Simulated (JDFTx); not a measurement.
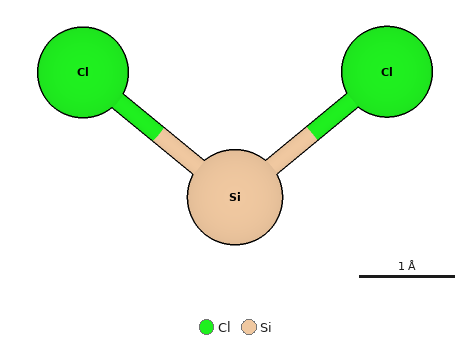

Figure 1. The structure (ball-and-stick view of the molecule without its box, seen on its broad side). An atom can appear more than once, as a periodic image. Bond lengths as drawn: Cl–Si 2.08 Å.

Solvation calculation of SiCl$_{2}$

The run: solvation calculation of SiCl$_{2}$ (3 atoms in the cell). Method and program: Kohn-Sham DFT of a periodic cell, BLYP, PseudoDojo-SR-PBE-0.5-standard, no spin polarisation (JDFTx 1.7.0 (patched build)).

The run did not end well.

Input file:
```
lattice \
   20.7869873709     0.0000000000     0.0000000000 \
    0.0000000000    24.5664396201     0.0000000000 \
    0.0000000000     0.0000000000    18.8972612463
coords-type Lattice
ion Cl     0.5412454500     0.6245846200     0.5414000000 1
ion Cl     0.5578363600     0.3786461500     0.5160000000 1
ion Si     0.4445272700     0.5004153800     0.4654000000 1

ion-species pseudo/Cl.upf
ion-species pseudo/Si.upf
elec-cutoff 29
elec-ex-corr gga-x-b88 gga-c-lyp
kpoint-folding 1 1 1
elec-n-bands 9
electronic-minimize nIterations 100 energyDiffThreshold 1e-06
fluid LinearPCM
pcm-variant GLSSA13
fluid-solvent H2O
fluid-minimize nIterations 200 knormThreshold 1e-10
initial-state vacuum.$VAR
core-overlap-check none
forces-output-coords Cartesian

dump-name fluid.$VAR
dump End Ecomponents EigStats BandEigs Kpoints Forces
```

Launch command:
```bash
jdftx -c 1 -i fluid.in -o fluid.out
```

The program's output:
```
*************** JDFTx 1.7.0 (patched build) ***************

Input parsed successfully to the following command list (including defaults):
[... the input with its defaults ...]

---------- Setting up symmetries ----------

Found 8 point-group symmetries of the bravais lattice
Found 1 space-group symmetries with basis
Applied RMS atom displacement 0 bohrs to make symmetries exact.

---------- Initializing the Grid ----------
R =
[       20.787            0            0  ]
[            0      24.5664            0  ]
[            0            0      18.8973  ]
unit cell volume = 9650.12
G =
[   0.302265          0          0  ]
[          0   0.255763          0  ]
[          0          0   0.332492  ]
Minimum fftbox size, Smin = [  104  120  92  ]
Chosen fftbox size, S = [  108  120  96  ]

---------- Exchange Correlation functional ----------
Initialized LibXC exchange functional 'Becke 88'
Initialized LibXC correlation functional 'Lee, Yang & Parr'

---------- Setting up pseudopotentials ----------
Width of ionic core gaussian charges (only for fluid interactions / plotting) set to 0.330009

Reading pseudopotential file 'pseudo/Cl.upf':
  'Cl' pseudopotential, 'PBE' functional
  Generated using ONCVPSP code by D. R. Hamann
  7 valence electrons, 2 orbitals, 6 projectors, 1001 radial grid points, with lMax = 2
    3S    l: 0   occupation:  2.0   eigenvalue: -0.760417
    3P    l: 1   occupation:  5.0   eigenvalue: -0.315867
  Core radius for overlap checks: 1.71 bohrs.

Reading pseudopotential file 'pseudo/Si.upf':
  'Si' pseudopotential, 'PBE' functional
  Generated using ONCVPSP code by D. R. Hamann
  4 valence electrons, 2 orbitals, 6 projectors, 1001 radial grid points, with lMax = 2
    3S    l: 0   occupation:  2.0   eigenvalue: -0.397365
    3P    l: 1   occupation:  2.0   eigenvalue: -0.149981
  Core radius for overlap checks: 1.86 bohrs.

Initialized 2 species with 3 total atoms.

Folded 1 k-points by 1x1x1 to 1 k-points.

---------- Setting up k-points, bands, fillings ----------
No reducable k-points.
Computing the number of bands and number of electrons
Calculating initial fillings.
nElectrons:  18.000000   nBands: 9   nStates: 1

----- Setting up reduced wavefunction bases (one per k-point) -----
average nbasis = 72001.000 , ideal nbasis = 71981.954

---------- Setting up ewald sum ----------
Optimum gaussian width for ewald sums = 7.072410 bohr.
Real space sum over 1089 unit cells with max indices [  5  4  5  ]
Reciprocal space sum over 2535 terms with max indices [  6  7  6  ]

---------- Allocating electronic variables ----------
Reading eigenvalues from 'vacuum.eigenvals'.
Initializing wave functions:  reading from 'vacuum.wfns'
----- createFluidSolver() ----- (Fluid-side solver setup)
   Initializing fluid molecule 'H2O'
     Initializing site 'O'
       Electron density: proportional to exp(-r/0.36935)*erfc((r-0.51523)/0.36823) with norm 6.826
       Charge density: gaussian nuclear width 0.478731 with net site charge 0.826
       Polarizability: cuspless exponential with width 0.32 and norm 3.73
       Hard sphere radius: 2.57003 bohrs
       Positions in reference frame:
         [ +0.000000 +0.000000 +0.000000 ]
     Initializing site 'H'
       Electron density: proportional to exp(-r/0.34641)*erfc((r-0)/0.390882) with norm 0.587
       Charge density: gaussian nuclear width 0.377945 with net site charge -0.413
       Polarizability: cuspless exponential with width 0.39 and norm 3.3
       Positions in reference frame:
         [ +0.000000 -1.441945 +1.122523 ]
         [ +0.000000 +1.441945 +1.122523 ]
     Net charge: 0   dipole magnitude: 0.927204
     Initializing spherical shell mfKernel with radius 2.61727 Bohr
     deltaS corrections:
       site 'O': -7.54299
       site 'H': -6.83917

Correction to mu due to finite nuclear width = -0.00127635
   Cavity determined by nc: 0.00037 and sigma: 0.6
   Effective cavity tension: 5.4e-06 Eh/bohr^2 to account for cavitation and dispersion.

-------- Electronic minimization -----------
	Linear fluid (dielectric constant: 78.4) occupying 0.906214 of unit cell:	Completed after 18 iterations at
ElecMinimize: Iter:   0  Etot: -34.021405768501879  |grad|_K:  3.065e-05  alpha:  1.000e+00
	Linear fluid (dielectric constant: 78.4) occupying 0.906166 of unit cell:	Completed after 5 iterations at
	Linear fluid (dielectric constant: 78.4) occupying 0.906155 of unit cell:	Completed after 5 iterations at
ElecMinimize: Iter:   1  Etot: -34.022369552758718  |grad|_K:  1.993e-05  alpha:  1.586e+00  linmin: -3.238e-04
	Linear fluid (dielectric constant: 78.4) occupying 0.906079 of unit cell:	Completed after 4 iterations at
	Linear fluid (dielectric constant: 78.4) occupying 0.906094 of unit cell:	Completed after 2 iterations at
ElecMinimize: Iter:   2  Etot: -34.022706914130637  |grad|_K:  1.276e-05  alpha:  1.322e+00  linmin: -8.782e-03
	Linear fluid (dielectric constant: 78.4) occupying 0.906098 of unit cell:	Completed after 3 iterations at
	Linear fluid (dielectric constant: 78.4) occupying 0.906098 of unit cell:	Completed after 1 iterations at
ElecMinimize: Iter:   3  Etot: -34.022804846958216  |grad|_K:  8.659e-06  alpha:  9.275e-01  linmin:  4.762e-03
	Linear fluid (dielectric constant: 78.4) occupying 0.906125 of unit cell:	Completed after 1 iterations at
	Linear fluid (dielectric constant: 78.4) occupying 0.906128 of unit cell:	Completed after 0 iterations at
ElecMinimize: Iter:   4  Etot: -34.022856619459425  |grad|_K:  4.733e-06  alpha:  1.069e+00  linmin: -1.403e-02
	Linear fluid (dielectric constant: 78.4) occupying 0.906158 of unit cell:	Completed after 1 iterations at
	Linear fluid (dielectric constant: 78.4) occupying 0.906155 of unit cell:	Completed after 0 iterations at
ElecMinimize: Iter:   5  Etot: -34.022870516595944  |grad|_K:  2.947e-06  alpha:  9.637e-01  linmin: -7.658e-02
	Linear fluid (dielectric constant: 78.4) occupying 0.906179 of unit cell:	Completed after 0 iterations at
	Linear fluid (dielectric constant: 78.4) occupying 0.906176 of unit cell:	Completed after 0 iterations at
ElecMinimize: Iter:   6  Etot: -34.022875710714473  |grad|_K:  1.609e-06  alpha:  8.688e-01  linmin: -9.367e-02
	Linear fluid (dielectric constant: 78.4) occupying 0.906182 of unit cell:	Completed after 0 iterations at
	Linear fluid (dielectric constant: 78.4) occupying 0.906184 of unit cell:	Completed after 0 iterations at
ElecMinimize: Iter:   7  Etot: -34.022877931609251  |grad|_K:  1.157e-06  alpha:  1.211e+00  linmin: -3.556e-04
	Linear fluid (dielectric constant: 78.4) occupying 0.906191 of unit cell:	Completed after 1 iterations at
	Linear fluid (dielectric constant: 78.4) occupying 0.906186 of unit cell:	Completed after 0 iterations at
ElecMinimize: 	Step increased Etot by 8.127643e-07, reducing alpha to 3.702641e-02.
	Linear fluid (dielectric constant: 78.4) occupying 0.906184 of unit cell:	Completed after 0 iterations at
ElecMinimize: 	Step increased Etot by 9.208354e-07, reducing alpha to 3.702641e-03.
	Linear fluid (dielectric constant: 78.4) occupying 0.906184 of unit cell:	Completed after 0 iterations at
ElecMinimize: 	Step increased Etot by 9.415111e-07, reducing alpha to 3.702641e-04.
ElecMinimize: 	Step failed to reduce Etot after 3 attempts. Quitting step.
ElecMinimize: 	Undoing step.
	Linear fluid (dielectric constant: 78.4) occupying 0.906184 of unit cell:	Completed after 0 iterations at
ElecMinimize: 	Step failed: resetting search direction.
ElecMinimize: Iter:   8  Etot: -34.022876989858190  |grad|_K:  1.379e-06  alpha:  3.703e-04
	Linear fluid (dielectric constant: 78.4) occupying 0.906166 of unit cell:	Completed after 1 iterations at
	Linear fluid (dielectric constant: 78.4) occupying 0.906176 of unit cell:	Completed after 0 iterations at
ElecMinimize: 	Step increased Etot by 1.554105e-08, reducing alpha to 4.980553e-02.
	Linear fluid (dielectric constant: 78.4) occupying 0.906183 of unit cell:	Completed after 0 iterations at
ElecMinimize: 	Step increased Etot by 4.059089e-07, reducing alpha to 4.980553e-03.
	Linear fluid (dielectric constant: 78.4) occupying 0.906184 of unit cell:	Completed after 0 iterations at
ElecMinimize: 	Step increased Etot by 4.782259e-07, reducing alpha to 4.980553e-04.
ElecMinimize: 	Step failed to reduce Etot after 3 attempts. Quitting step.
ElecMinimize: 	Undoing step.
	Linear fluid (dielectric constant: 78.4) occupying 0.906184 of unit cell:	Completed after 0 iterations at
ElecMinimize: 	Step failed along negative gradient direction.
ElecMinimize: Ended unconverged: the gradient foretells a decrease by 1.0e-06. (Stopping)
Setting wave functions to eigenvectors of Hamiltonian
WARNING: the partial cores' own exchange and correlation, taken off the total, pulls at atoms by up to 1.4e-04 Eh/a0
   and adds 0.001 GPa to the pressure: cores overlap, or the grid is coarse for them. See exc-core.

# Ionic positions in lattice coordinates:
ion Cl   0.541245450000000   0.624584620000000   0.541400000000000 1
ion Cl   0.557836360000000   0.378646150000000   0.516000000000000 1
ion Si   0.444527270000000   0.500415380000000   0.465400000000000 1

# Forces in Cartesian coordinates:
force Cl   0.009304122173405   0.014631461556666   0.006594513568555 1
force Cl   0.010818895987933  -0.014397960666561   0.004256455299537 1
force Si  -0.020383276739406  -0.000288022224900  -0.011174981592435 1

# Energy components:
   A_diel =       -0.0055934943325983
   Eewald =        1.4595008982726743
       EH =       29.9080445014076766
     Eloc =      -75.6468932083149923
      Enl =        5.0648885094850264
      Exc =      -10.3132513952794387
 Exc_core =        2.9787853744890542
       KE =       12.5316423034787672
-------------------------------------
     Etot =      -34.0228765107938216

IonicMinimize: Iter:   0  Etot: -34.022876510793822  |grad|_K:  1.168e-02
IonicMinimize: None of the convergence criteria satisfied after 0 iterations.

#--- Lowdin population analysis ---
# oxidation-state Cl -0.235 -0.235
# oxidation-state Si +0.647

Dumping 'fluid.eigStats' ...
	eMin: -0.752768 at state 0 ( [ +0.000000 +0.000000 +0.000000 ] spin 0 )
	HOMO: -0.210140 at state 0 ( [ +0.000000 +0.000000 +0.000000 ] spin 0 )
	mu  : unavailable
	LUMO: unavailable
	eMax: -0.210140 at state 0 ( [ +0.000000 +0.000000 +0.000000 ] spin 0 )
	HOMO-LUMO gap: unavailable
	Optical gap  : unavailable
WARNING: the last solve of the electrons (or of bands or displaced states from it) ended unconverged.
Done!
```

Outcome:

| quantity | value |
| --- | --- |
| outcome | not converged |
| electrons treated | 18 |
| free energy | −925.8096 eV |
| largest force (length of the vector) | 1.195 eV/Å |
| hardware | 1 thread of Arm Neoverse V2, 112 GiB of memory available, shared host |
| wall time | 46 s |
| peak memory | 0.56 GiB |

What went wrong:

The run did not converge. Its last values are not results. Further notes kept with the run: electrons: none of the convergence criteria satisfied. Notes on the run: WARNING: the partial cores' own exchange and correlation, taken off the total, pulls at atoms by up to 1.4e-04 Eh/a0; WARNING: the last solve of the electrons (or of bands or displaced states from it) ended unconverged. Points of doubt noted for this run: forces on coarse density grid.
